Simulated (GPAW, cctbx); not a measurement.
# Where the spherical-atom model fails for CaSi₂

CaSi₂, trigonal, space group P3̄m1 (No. 164), with a = 3.904 Å and c = 4.920 Å. X-ray intensities were simulated from a density by PBE in GPAW (a 450 eV cutoff and 7 × 7 × 5 k-points), with known thermal motion and noise (60,000 counts for the strongest reflection, and 1.5 % on top), and then refined in cctbx with spherical atoms, as is usual. The goodness of fit tells how far the misfit exceeds the noise, for three ranges of the data; d is the spacing of the reflecting planes.

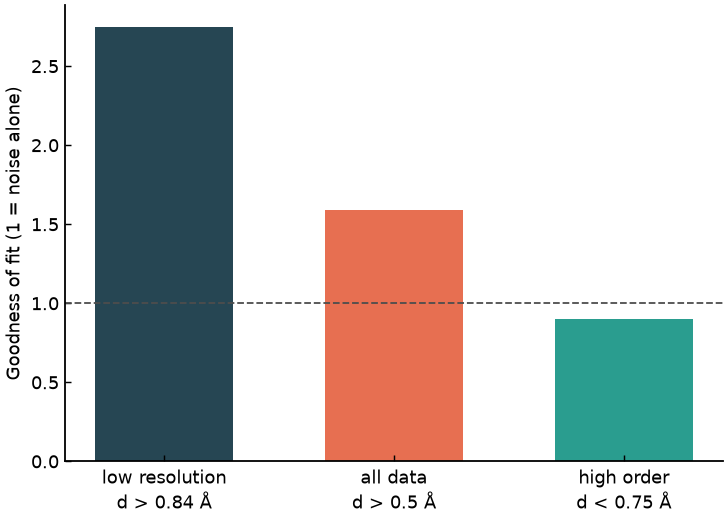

With the low-resolution data alone the goodness of fit is 2.7, with the high-order data 0.9. Electrons moved by bonding scatter mostly to low angles, and spherical atoms can't follow them there. In all three fits the displacement parameters stay within 5 % or three standard uncertainties of the true ones.

| data | unique reflections | goodness of fit | R1 (%) |
| --- | --- | --- | --- |
| low resolution | 58 | 2.75 | 0.72 |
| all data | 238 | 1.59 | 0.57 |
| high order | 159 | 0.90 | 0.49 |

The run says nothing on whether this crystal structure is the stable one.

Run times and hardware (CaSi2), all on 1 thread of Intel Xeon at 2.80GHz (Skylake/Cascade Lake), shared host:

| program | run | level | atoms | k-mesh | cutoff | runs | wall time |
| --- | --- | --- | --- | --- | --- | --- | --- |
| GPAW | SCF and density | PBE | 3 | 7×7×5 | 450 eV | 1 | 25 s |
| cctbx | simulated reflections | – | – | – | – | 1 | 0.55 s |
| cctbx | refinement | – | – | – | – | 3 | 0.6 to 0.67 s each |

Each time is that of one step. Some steps read the files of earlier runs, which need not all be listed here.
